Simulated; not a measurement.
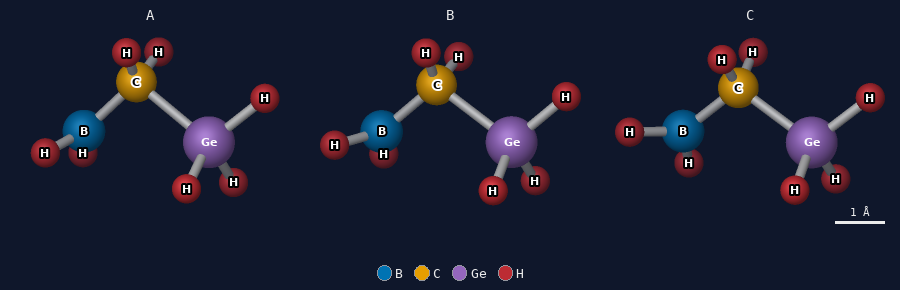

3 geometries from one relaxation of CH7BGe (coarse preliminary run), in shuffled order. A ball-and-stick model, seen at a tilt.

The start comes from a force field.

Level of theory: RKS PBE-D4/def2-SVP. Set-up: force threshold 0.03 eV/Å; at most 200 steps.

### Order the frames from highest to lowest energy.

C, B, A. They are steps 0, 3, 6, at +7.49 kcal/mol, +0.94 kcal/mol relative to the last. After 6 geometry steps the energy has fallen by 7.49 kcal/mol. Largest force component: 2.6 eV/Å at the start, 0.011 eV/Å at the end. An H atom moves most after the best rigid fit: 0.59 Å. Largest moves by element: H 0.59 Å, C 0.14 Å, Ge 0.06 Å, B 0.04 Å. Some distances before and after: B–H 1.120 → 1.220 Å, C–Ge 1.933 → 2.012 Å, Ge–H 1.596 → 1.551 Å, Ge–H 1.507 → 1.549 Å. Bond angles that change, for instance: B–C–Ge 108.8° → 101.1°, B–C–H 109.5° → 117.1°, B–C–H 110.8° → 117.2°. Among other motions, groups turn about B–C by about 30°. The run took 9.5 s on 2 threads of Arm Neoverse V2, on a shared host.
